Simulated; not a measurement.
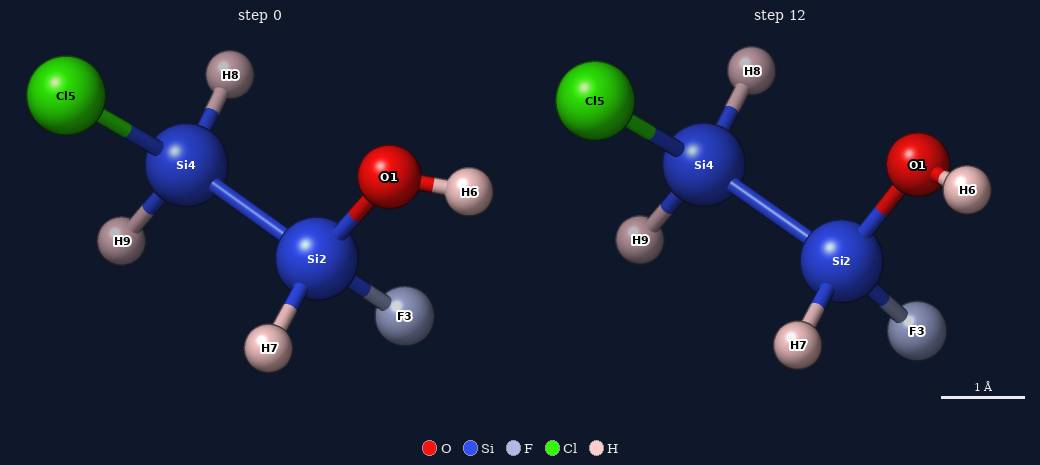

The structure of Si₂H₄OClF (coarse preliminary run) before (left) and after (right) a relaxation, at one scale.

Style: ball-and-stick. Shown at a tilt.

The start comes from a force field.

Level of theory: RKS PBE-D4/def2-SVP.

The input:
```yaml
crystal:
  periodic: [false, false, false]
  atoms:
    - {symbol: O, position_ang: [-0.405000, 1.961400, -0.226000]}
    - {symbol: Si, position_ang: [0.250100, 0.508600, -0.687300]}
    - {symbol: F, position_ang: [-0.400800, 0.160100, -2.101200]}
    - {symbol: Si, position_ang: [-0.140000, -1.158900, 0.817500]}
    - {symbol: Cl, position_ang: [0.785100, -0.763600, 2.649000]}
    - {symbol: H, position_ang: [-0.873300, 2.412600, -0.957600]}
    - {symbol: H, position_ang: [1.716400, 0.757800, -0.924600]}
    - {symbol: H, position_ang: [-1.528500, -1.358500, 1.119000]}
    - {symbol: H, position_ang: [0.470000, -2.461800, 0.380200]}
basis:
  gaussian: {orbitals: def2-SVP}
hamiltonian: {xc: pbe, dispersion: d4}
relax: {f_tol: 0.03, max_steps: 200}
```

Q: Describe what moved and what it gained.

A: Over 11 accepted moves (12 points after the start) the energy falls by 0.266 eV. The largest force component goes from 1.6 to 0.022 eV/Å. The line search rejected the trial step at point 6 of the run, counted from 0. The largest move after the best rigid fit is that of H6, 0.52 Å. By element the largest moves are H 0.52 Å, O 0.35 Å, F 0.26 Å, Cl 0.20 Å, Si 0.08 Å. Near-neighbour distances that change, for instance: Si4–H8 1.435 → 1.502 Å, Si2–Si4 2.280 → 2.347 Å, Si2–F3 1.595 → 1.645 Å, O1–Si2 1.659 → 1.669 Å. Among the angles between lasting bonds that change: O1–Si2–Si4 112.9° → 105.7°, O1–Si2–H7 106.5° → 111.8°, Si2–Si4–Cl5 111.4° → 106.4°. Among other motions, groups turn about O1–Si2 by about 60°.

A run of the calculation behind this (9 atoms in its input) took 8 s of wall time on 4 threads of Intel Xeon 6975P-C. The command was `dft run in.yaml --threads 4 --pin off --events-out ev --progress --plain --max-ram 10444MiB`. The host was shared, and the program was a development build.
